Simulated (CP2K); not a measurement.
# 1,2-azaborine: bond lengths and angles

1,2-azaborine (C₄H₆BN), its geometry optimised with PBE in CP2K. Hydrogen atoms carry no label.

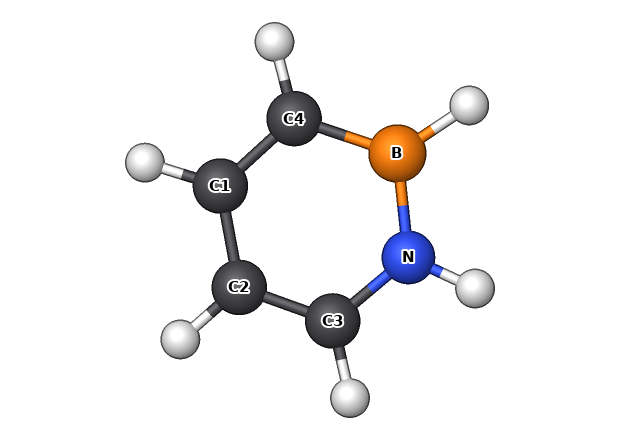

All atoms other than hydrogen lie in one plane, to within 0.01 Å. Among the bonds without hydrogen the shortest is a C–N bond with 1.369 Å, the longest a B–C bond with 1.509 Å.

| bond | length (Å) |
| --- | --- |
| C1–C2 | 1.422 |
| C1–C4 | 1.384 |
| C2–C3 | 1.374 |
| C3–N | 1.369 |
| N–B | 1.441 |
| B–C4 | 1.509 |

| angle | degrees |
| --- | --- |
| C2–C1–C4 | 121.8 |
| C1–C2–C3 | 120.1 |
| C2–C3–N | 120.6 |
| C3–N–B | 123.9 |
| N–B–C4 | 114.5 |
| C1–C4–B | 119.2 |

The run (CP2K, relaxation, PBE, C4H6BN, 12 atoms, basis TZV2P-MOLOPT) took 5.3 min on 2 threads of Arm Neoverse V1, shared host.
